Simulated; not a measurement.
## Electronic structure of CH2Cl3Si (doublet) in real space

```yaml
atoms:
  - { symbol: C, position_ang: [-0.2269, 0.7232, 0.8890] }
  - { symbol: Si, position_ang: [0.1460, -0.4022, -0.4872] }
  - { symbol: Cl, position_ang: [1.3254, -1.9314, 0.1562] }
  - { symbol: Cl, position_ang: [-1.5599, -1.2063, -1.2640] }
  - { symbol: Cl, position_ang: [1.1013, 0.6028, -1.9775] }
  - { symbol: H, position_ang: [-0.2905, 0.3710, 1.9126] }
  - { symbol: H, position_ang: [-0.4340, 1.7750, 0.7251] }
```

Geometry: PBE0-D4/def2-TZVP.

Level of theory: UKS PBE0-D4/def2-TZVPP.

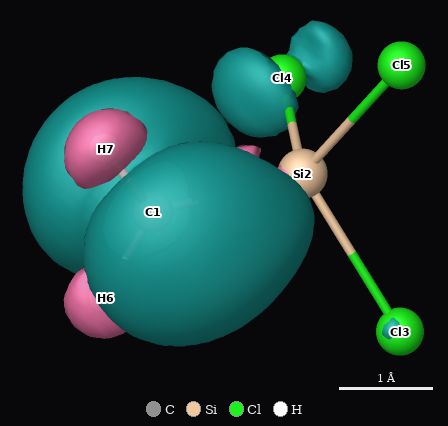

Figure 1. Isosurfaces of the spin density at +0.015 (teal) and −0.015 e/Å³ (pink), seen at a tilt.

### Which atoms carry the spin?

The unpaired spin (1 electron) lies mostly on C1 (about 0.8) and Si2 (about 0.1), in electrons by Hirshfeld's partition.

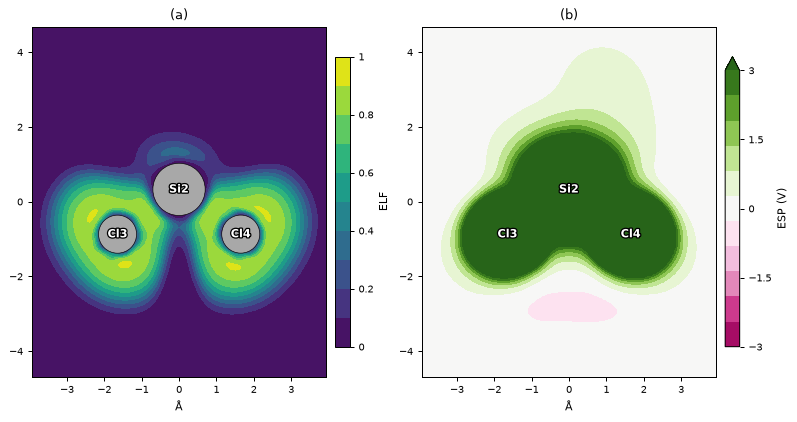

Figure 2. (a) electron localisation function; (b) electrostatic potential on the plane of atoms Cl3, Si2 and Cl4. Grey discs cover the atomic cores in the ELF map.

### What does the map show?

Atoms in the plane: Si and Cl. Si–Cl (2.04 Å): the ELF peaks at about 0.85 between the atoms, as expected for a shared but strongly polarised pair. The ELF also peaks beside Cl4 and Cl3, away from the bonds: non-bonding electrons, paired or unpaired. In this plane, outside the dense part of the molecule, the potential is most negative (−0.3 V) near Cl4.

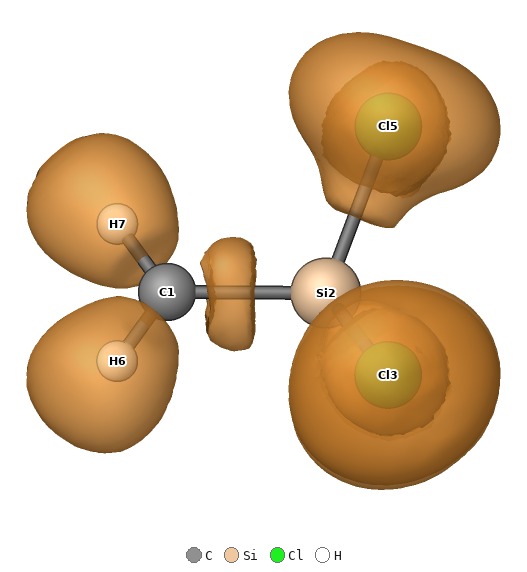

Figure 3. Isosurface of the ELF at 0.8 (orange), seen at an oblique angle. Core shells and regions of very low density are left out.

### Describe the localisation domains.

The ELF exceeds this value in one region between bonded C–Si atoms (shared pairs), two regions around hydrogen nuclei and three regions on Cl in which the atom's valence shell and bonds are merged. Along the contacts the grid gives the following. C–Si (1.82 Å): the ELF peaks at about 0.95 between the atoms (a shared electron pair).

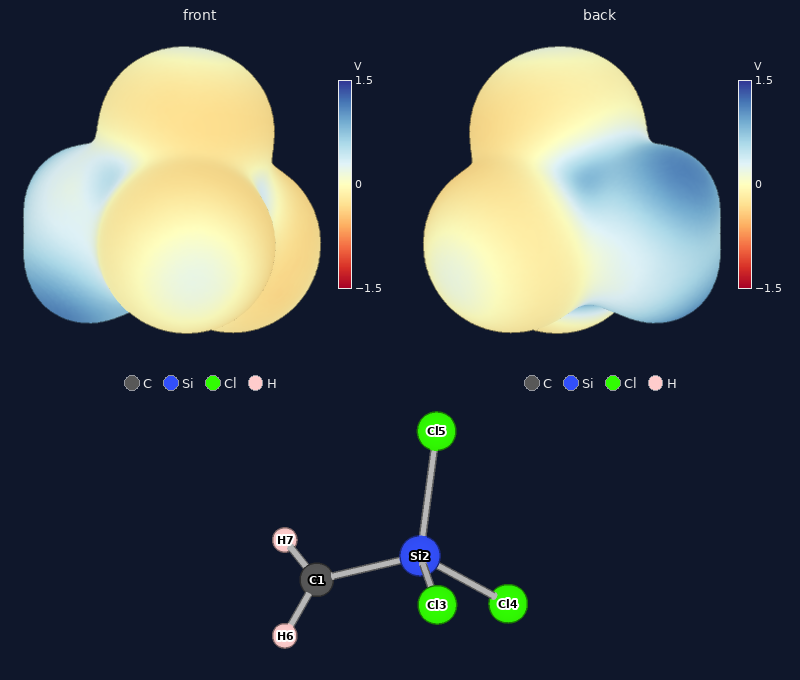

Figure 4. The electrostatic potential painted on the density surface at 0.001 e/bohr³, seen from the front and from behind; the colour scale runs from red (negative) to blue (positive). The bare structure is drawn below in the same view.

### Which sites attract a positive test charge, and which a negative one?

A positive charge is drawn to the negative regions and a negative charge to the positive ones. The most negative region (about −0.3 V) lies over Cl3, Cl4 and Cl5, the most positive (about +1.1 V) over H6 and H7.

Timing: the PBE0-D4/def2-TZVPP single point behind this (7 atoms in its input) took 6 s (wall time) on 4 threads of AMD EPYC 7B13. Command: `dft run in.yaml --threads 4 --pin off --events-out ev --progress --plain --max-ram 10444MiB`. The host was shared with other jobs. The program was a development build.
